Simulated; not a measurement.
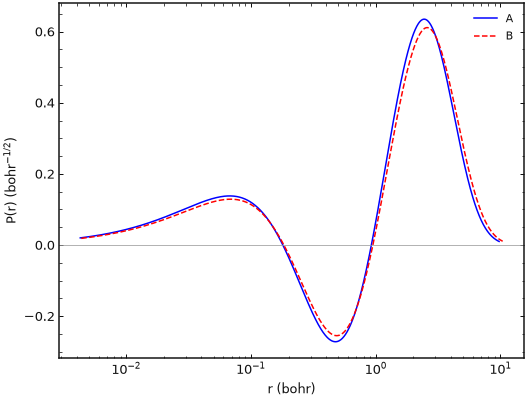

Two nuclei with the same 11 electrons, [Ne] 3s1 (high spin), were computed: Z = 11.6 with 11 electrons; Z = 11.8 with 11 electrons. Level of theory: non-relativistic Kohn-Sham, BLYP, spin-polarised, spherical densities, point nucleus. Computed with the in-house radial solver.

The plot shows P(r) = r R(r) of the 3s up orbital in both runs.

> Assign A and B.

A is Z = 11.8 with 11 electrons (⟨r⟩ = 2.91 bohr, eigenvalue −9.72 eV); B is Z = 11.6 with 11 electrons (⟨r⟩ = 3.10 bohr, eigenvalue −7.78 eV). The larger nuclear charge pulls the orbital in.

Run times: two timed runs behind this took 0.08 s of wall time each, on one thread (processor not recorded).
